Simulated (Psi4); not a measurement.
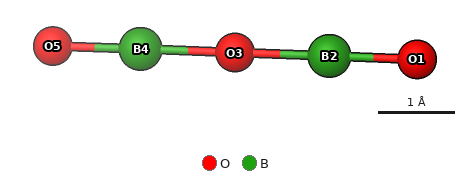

Figure 1. The starting structure (ball-and-stick view, seen at a tilt; atoms are numbered from 1 in the order of the input). Bond lengths as drawn: B–O 1.19 to 1.29 Å.

Geometry relaxation of B2O3 (part 1 of 3)

System: B2O3 (boron oxide (B2O3)).
Method: HF/6-311G**, RHF (Psi4 1.11).

The geometry comes from this level: GFN2-xTB.

## Input (run.py)
```python
import psi4

psi4.set_memory('1600 MB')
psi4.set_num_threads(1)
psi4.set_output_file('psi4.out', False)

with open('b2o3.xyz') as f:
    atoms = ''.join(f.readlines()[2:])
m = psi4.geometry('0 1\n' + atoms + '')

psi4.set_options({
    'geom_maxiter': 60,
})

result = psi4.optimize('hf/6-311G**', molecule=m)
print('E =', round(result, 9))
print(m.to_string(dtype='xyz', units='Angstrom'))
```

## File b2o3.xyz
```
5
B2O3
O     -0.951530     0.213240    -2.280750
B     -0.493950     0.113000    -1.181890
O     -0.000100     0.000590     0.000160
B      0.493420    -0.108740     1.182470
O      0.952160    -0.218090     2.280010
```

Machine: 1 thread of Intel Xeon @ 2.90GHz (Ice Lake), 192 GiB of memory available, shared host.

Launched with:
```bash
python run.py
```

## The program's output
```
Psi4 1.11 release

gradient() will perform analytic gradient computation.

   => Loading Basis Set <=

    Name: 6-311G**
    Role: ORBITAL
    Keyword: BASIS

         ---------------------------------------------------------
                                   SCF
                              RHF Reference
                        1 Threads,   1525 MiB Core
         ---------------------------------------------------------

  ==> Geometry <==

    Molecular point group: c1
    Full point group: C1

    Geometry (in Angstrom), charge = 0, multiplicity = 1:

       Center              X                  Y                   Z               Mass
    ------------   -----------------  -----------------  -----------------  -----------------
         O           -0.951567746375     0.213543395395    -2.280708692646    15.994914619570
         B           -0.493987746375     0.113303395395    -1.181848692646    11.009305360000
         O           -0.000137746375     0.000893395395     0.000201307354    15.994914619570
         B            0.493382253625    -0.108436604605     1.182511307354    11.009305360000
         O            0.952122253625    -0.217786604605     2.280051307354    15.994914619570

  Running in c1 symmetry.

  Rotational constants: A =  53413.39609  B =      0.07228  C =      0.07228 [cm^-1]
  Rotational constants: A = 1601293330.34646  B =   2166.85524  C =   2166.85236 [MHz]
  Nuclear repulsion =  118.879104660367858

  Charge       = 0
  Multiplicity = 1
  Electrons    = 34
  Nalpha       = 17
  Nbeta        = 17

  ==> Algorithm <==

  SCF Algorithm Type is DF.
  DIIS enabled.
  MOM disabled.
  Fractional occupation disabled.
  Guess Type is SAD.
  Energy threshold   = 1.00e-08
  Density threshold  = 1.00e-08
  Integral threshold = 1.00e-12

  ==> Primary Basis <==

  Basis Set: 6-311G**
    Blend: 6-311G**
    Number of shells: 40
    Number of basis functions: 90
    Number of Cartesian functions: 95
    Spherical Harmonics?: true
    Max angular momentum: 2

   => Loading Basis Set <=

    Name: (6-311G** AUX)
    Role: JKFIT
    Keyword: DF_BASIS_SCF

  ==> Integral Setup <==

  DFHelper Memory: AOs need 0.025 GiB; user supplied 1.118 GiB.
  SCF_SUBTYPE=INCORE selected. In-core MEM_DF algorithm will be used.
  Using in-core AOs.

  ==> MemDFJK: Density-Fitted J/K Matrices <==

    J tasked:                   Yes
    K tasked:                   Yes
    wK tasked:                   No
    Memory [MiB]:              1144
    Algorithm:                 Core
    Schwarz Cutoff:           1E-12
    Mask sparsity (%):       7.7531
    Fitting Condition:        1E-10

   => Auxiliary Basis Set <=

  Basis Set: (6-311G** AUX)
    Blend: CC-PVTZ-JKFIT
    Number of shells: 125
    Number of basis functions: 395
    Number of Cartesian functions: 480
    Spherical Harmonics?: true
    Max angular momentum: 4

  Minimum eigenvalue in the overlap matrix is 2.7854176348E-03.
  Reciprocal condition number of the overlap matrix is 6.1151476838E-04.
    Using symmetric orthogonalization.

  ==> Pre-Iterations <==

  SCF Guess: Superposition of Atomic Densities via on-the-fly atomic UHF (no occupation information).

   -------------------------
    Irrep   Nso     Nmo
   -------------------------
     A         90      90
   -------------------------
    Total      90      90
   -------------------------

  ==> Iterations <==

                           Total Energy        Delta E     RMS |[F,P]|

   @DF-RHF iter SAD:  -272.56651873136923   -2.72567e+02   0.00000e+00
   @DF-RHF iter   1:  -273.95674294445939   -1.39022e+00   9.01406e-03 DIIS/ADIIS
   @DF-RHF iter   2:  -274.03671336468733   -7.99704e-02   7.66388e-03 DIIS/ADIIS
   @DF-RHF iter   3:  -274.20034441461132   -1.63631e-01   5.90678e-04 DIIS/ADIIS
   @DF-RHF iter   4:  -274.20138189962734   -1.03749e-03   2.20778e-04 DIIS/ADIIS
   @DF-RHF iter   5:  -274.20152636200180   -1.44462e-04   2.67050e-05 DIIS
   @DF-RHF iter   6:  -274.20153176989874   -5.40790e-06   6.87120e-06 DIIS
   @DF-RHF iter   7:  -274.20153224166370   -4.71765e-07   2.09917e-06 DIIS
   @DF-RHF iter   8:  -274.20153226981722   -2.81535e-08   3.81010e-07 DIIS
   @DF-RHF iter   9:  -274.20153227105311   -1.23589e-09   6.40682e-08 DIIS
   @DF-RHF iter  10:  -274.20153227109211   -3.89946e-11   9.07349e-09 DIIS
  Energy and wave function converged.

  ==> Post-Iterations <==

    Orbital Energies [Eh]
    ---------------------

    Doubly Occupied:

       1A    -20.698491     2A    -20.564626     3A    -20.564584
       4A     -7.717789     5A     -7.717732     6A     -1.522498
       7A     -1.347398     8A     -1.347238     9A     -0.960931
      10A     -0.723501    11A     -0.723501    12A     -0.641557
      13A     -0.640524    14A     -0.541839    15A     -0.541838
      16A     -0.513293    17A     -0.513293

    Virtual:

      18A      0.102294    19A      0.168567    20A      0.168601
      21A      0.191236    22A      0.191241    23A      0.196431
      24A      0.335697    25A      0.413947    26A      0.413993
      27A      0.420151    28A      0.445280    29A      0.445288
      30A      0.483044    31A      0.677382    32A      0.873397
      33A      0.931622    34A      0.935166    35A      0.935166
      36A      0.979978    37A      0.979978    38A      0.982982
      39A      0.982984    40A      1.067649    41A      1.103189
      42A      1.103199    43A      1.191966    44A      1.191990
      45A      1.216588    46A      1.216624    47A      1.344587
      48A      1.357099    49A      1.561708    50A      1.611665
      51A      1.611712    52A      1.645890    53A      1.669504
      54A      2.001262    55A      2.001265    56A      2.081586
      57A      2.081587    58A      2.336589    59A      2.432749
      60A      2.693741    61A      2.876082    62A      3.058503
      63A      3.058503    64A      3.237857    65A      3.237857
      66A      3.260634    67A      3.260634    68A      3.302053
      69A      3.302142    70A      3.708297    71A      3.708309
      72A      3.848756    73A      3.919143    74A      3.919159
      75A      3.925850    76A      4.127354    77A      5.347033
      78A      5.347034    79A      5.446865    80A      5.446875
      81A      5.465772    82A      5.465779    83A      5.991362
      84A      5.999073    85A      6.326567    86A     15.855780
      87A     16.307040    88A     51.423992    89A     51.626018
      90A     51.631789

    Final Occupation by Irrep:
              A
    DOCC [    17 ]
    NA   [    17 ]
    NB   [    17 ]

  @DF-RHF Final Energy:  -274.20153227109211

   => Energetics <=

    Nuclear Repulsion Energy =            118.8791046603678581
    One-Electron Energy =                -611.6000073753366451
    Two-Electron Energy =                 218.5193704438766815
    Total Energy =                       -274.2015322710921055

Computation Completed

Properties will be evaluated at   0.000000,   0.000000,   0.000000 [a0]

Properties computed using the SCF density matrix

 Multipole Moments:

 ------------------------------------------------------------------------------------
     Multipole            Electronic (a.u.)      Nuclear  (a.u.)        Total (a.u.)
 ------------------------------------------------------------------------------------

 L = 1.  Multiply by 2.5417464519 to convert [e a0] to [Debye]
 Dipole X            :         -0.0023530            0.0005794           -0.0017735
 Dipole Y            :          0.0176754           -0.0046573            0.0130180
 Dipole Z            :          0.0020810           -0.0006341            0.0014469
 Magnitude           :                                                    0.0132177

 ------------------------------------------------------------------------------------

	total time  =          1 seconds =       0.02 minutes

         ------------------------------------------------------------
                                   SCF GRAD
         ------------------------------------------------------------

  ==> Geometry <==

    Molecular point group: c1
    Full point group: C1

    Geometry (in Angstrom), charge = 0, multiplicity = 1:

       Center              X                  Y                   Z               Mass
    ------------   -----------------  -----------------  -----------------  -----------------
         O           -0.951567746375     0.213543395395    -2.280708692646    15.994914619570
         B           -0.493987746375     0.113303395395    -1.181848692646    11.009305360000
         O           -0.000137746375     0.000893395395     0.000201307354    15.994914619570
         B            0.493382253625    -0.108436604605     1.182511307354    11.009305360000
         O            0.952122253625    -0.217786604605     2.280051307354    15.994914619570

  Nuclear repulsion =  118.879104660367858

  ==> Basis Set <==

  Basis Set: 6-311G**
    Blend: 6-311G**
    Number of shells: 40
    Number of basis functions: 90
    Number of Cartesian functions: 95
    Spherical Harmonics?: true
    Max angular momentum: 2

  ==> DFJKGrad: Density-Fitted SCF Gradients <==

    Gradient:                    1
    J tasked:                  Yes
    K tasked:                  Yes
    wK tasked:                  No
    Integrals threads:           1
    Memory [MiB]:             1144
    Schwarz Cutoff:          1E-12
    Fitting Condition:       1E-10

   => Auxiliary Basis Set <=

  Basis Set: (6-311G** AUX)
    Blend: CC-PVTZ-JKFIT
    Number of shells: 125
    Number of basis functions: 395
    Number of Cartesian functions: 480
    Spherical Harmonics?: true
    Max angular momentum: 4

  -Total Gradient:
     Atom            X                  Y                   Z
    ------   -----------------  -----------------  -----------------
       1       -0.006866666980     0.001317991652    -0.016662862791
       2        0.014177947362    -0.002850625991     0.034306311042
       3        0.000117168729    -0.000412310020     0.000104762904
       4       -0.014392500471     0.003971132902    -0.034340449050
       5        0.006964051361    -0.002026188543     0.016592237893

	total time  =          0 seconds =       0.00 minutes

    			-----------------------------------------

    			 OPTKING 3.0: for geometry optimizations

    			        with contributions from

    			-----------------------------------------

	                            ===> Fragment 1 <==

	 Z (Atomic Numbers)          Masses                          Geom
	       8.000000            15.994915         -1.79820243  0.40353853 -4.30991480
	       5.000000            11.009305         -0.93350155  0.21411239 -2.23337035
	       8.000000            15.994915         -0.00026030  0.00168827  0.00038042
	       5.000000            11.009305          0.93235733 -0.20491548  2.23462251
	       8.000000            15.994915          1.79925030 -0.41155704  4.30867252

	 - Coordinate -           - BOHR/RAD -       - ANG/DEG -
	 R(1,2)           =         2.257349           1.194538
	 R(2,3)           =         2.430166           1.285988
	 R(3,4)           =         2.429876           1.285835
	 R(4,5)           =         2.257407           1.194568
	 L(1,2,3)         =         3.137894         179.788082
	 l(1,2,3)         =         3.141593         180.000000
	 L(2,3,4)         =         3.139178         179.861663
	 l(2,3,4)         =         3.141593         180.000000
	 L(3,4,5)         =         3.135038         179.624421
	 l(3,4,5)         =         3.141593         180.000000

	        --- Internal Coordinate Step in ANG or DEG, aJ/ANG or AJ/DEG ---
	-------------------------------------------------------------------------------
	           Coordinate      Previous         Force          Change          New
	           ----------      --------        ------          ------        ------
	               R(1,2)       1.19454       -0.14887       -0.00887       1.18567
	               R(2,3)       1.28599        0.15785        0.01420       1.30019
	               R(3,4)       1.28584        0.15930        0.01432       1.30016
	               R(4,5)       1.19457       -0.14916       -0.00889       1.18568
	             L(1,2,3)     179.78808        0.00004        0.10782     179.89591
	             l(1,2,3)     180.00000       -0.00000       -0.00007     179.99993
	             L(2,3,4)     179.86166       -0.00001       -0.02361     179.83805
	             l(2,3,4)     180.00000        0.00000        0.00045     180.00045
	             L(3,4,5)     179.62442        0.00006        0.19091     179.81533
	             l(3,4,5)     180.00000       -0.00000       -0.00013     179.99987
	-------------------------------------------------------------------------------

	                                 ==> Convergence Check <==

	Measures of convergence in internal coordinates in au.

	Criteria marked as inactive (o), active & met (*), and active & unmet ( ).

	----------------------------------------------------------------------------------------------~
	   Step    Total Energy     Delta E     Max Force     RMS Force      Max Disp      RMS Disp   ~
	----------------------------------------------------------------------------------------------~
	  Convergence Criteria     1.00e-06 *    3.00e-04 *             o    1.20e-03 *             o~
	----------------------------------------------------------------------------------------------~
	     1    -274.20153227   -2.74e+02      1.93e-02      1.18e-02 o    2.71e-02      1.42e-02 o  ~
	----------------------------------------------------------------------------------------------

Next Geometry in Ang
	Fragment 1 (Ang)

	    O  -0.9539181740   0.2158446331  -2.2853607379
	    B  -0.4992136394   0.1136521233  -1.1951289714
	    O   0.0000223527  -0.0006439269  -0.0000614292
	    B   0.4989161859  -0.1113086960   1.1954563910
	    O   0.9540045430  -0.2160271565   2.2853012842

    Structure for next step:
    Molecular point group: c1
    Full point group: C1

    Geometry (in Angstrom), charge = 0, multiplicity = 1:

    O           -0.953896235577     0.215664920260    -2.285384610305
    B           -0.499191700989     0.113472410397    -1.195152843830
    O            0.000044291076    -0.000823639825    -0.000085301678
    B            0.498938124306    -0.111488408879     1.195432518569
    O            0.954026481422    -0.216206869378     2.285277411762

gradient() will perform analytic gradient computation.

  ==> Geometry <==

    Molecular point group: c1
    Full point group: C1

    Geometry (in Angstrom), charge = 0, multiplicity = 1:

       Center              X                  Y                   Z               Mass
    ------------   -----------------  -----------------  -----------------  -----------------
         O           -0.953896235577     0.215664920260    -2.285384610305    15.994914619570
         B           -0.499191700989     0.113472410397    -1.195152843830    11.009305360000
         O            0.000044291076    -0.000823639825    -0.000085301678    15.994914619570
         B            0.498938124306    -0.111488408879     1.195432518569    11.009305360000
         O            0.954026481422    -0.216206869378     2.285277411762    15.994914619570

  Running in c1 symmetry.

  Rotational constants: A = 419364.33352  B =      0.07177  C =      0.07177 [cm^-1]
  Rotational constants: A = 12572226434.42915  B =   2151.46993  C =   2151.46958 [MHz]
  Nuclear repulsion =  118.594790063774710

  Charge       = 0
  Multiplicity = 1
  Electrons    = 34
  Nalpha       = 17
  Nbeta        = 17

  ==> Algorithm <==

  SCF Algorithm Type is DF.
  DIIS enabled.
  MOM disabled.
  Fractional occupation disabled.
  Guess Type is READ.
  Energy threshold   = 1.00e-08
  Density threshold  = 1.00e-08
  Integral threshold = 1.00e-12

   => Loading Basis Set <=

    Name: 6-311G**
    Role: ORBITAL
    Keyword: BASIS

  Reading orbitals from file scr/psi4.default.331792.180.npy, no projection.

   => Auxiliary Basis Set <=

  Basis Set: (6-311G** AUX)
    Blend: CC-PVTZ-JKFIT
    Number of shells: 125
    Number of basis functions: 395
    Number of Cartesian functions: 480
    Spherical Harmonics?: true
    Max angular momentum: 4

  Minimum eigenvalue in the overlap matrix is 2.9318971716E-03.
  Reciprocal condition number of the overlap matrix is 6.4801239938E-04.
    Using symmetric orthogonalization.

  ==> Pre-Iterations <==

  SCF Guess: Orbitals guess was supplied from a previous computation.

   -------------------------------------------------------
    Irrep   Nso     Nmo     Nalpha   Nbeta   Ndocc  Nsocc
   -------------------------------------------------------
     A         90      90      17      17      17       0
   -------------------------------------------------------
    Total      90      90      17      17      17       0
   -------------------------------------------------------

  ==> Iterations <==

                           Total Energy        Delta E     RMS |[F,P]|

   @DF-RHF iter   0:  -274.20305469954411   -2.74203e+02   7.34098e-04
   @DF-RHF iter   1:  -274.20231460291797    7.40097e-04   1.84367e-04 DIIS/ADIIS
   @DF-RHF iter   2:  -274.20237182771916   -5.72248e-05   1.57227e-04 DIIS/ADIIS
   @DF-RHF iter   3:  -274.20243727168315   -6.54440e-05   1.36455e-05 DIIS
   @DF-RHF iter   4:  -274.20243837163855   -1.09996e-06   6.34015e-06 DIIS
   @DF-RHF iter   5:  -274.20243860748309   -2.35845e-07   2.52214e-06 DIIS
   @DF-RHF iter   6:  -274.20243864647148   -3.89884e-08   5.48889e-07 DIIS
   @DF-RHF iter   7:  -274.20243864870099   -2.22951e-09   6.09866e-08 DIIS
   @DF-RHF iter   8:  -274.20243864872629   -2.52953e-11   1.13602e-08 DIIS
   @DF-RHF iter   9:  -274.20243864872731   -1.02318e-12   2.57820e-09 DIIS
  Energy and wave function converged.

  ==> Post-Iterations <==
```

Cost: the Psi4 run behind this (5 atoms in its input) took 5.4 s of wall time on one thread of Intel Xeon Platinum 8375C (Ice Lake). The machine was shared with other jobs, which can slow a run.
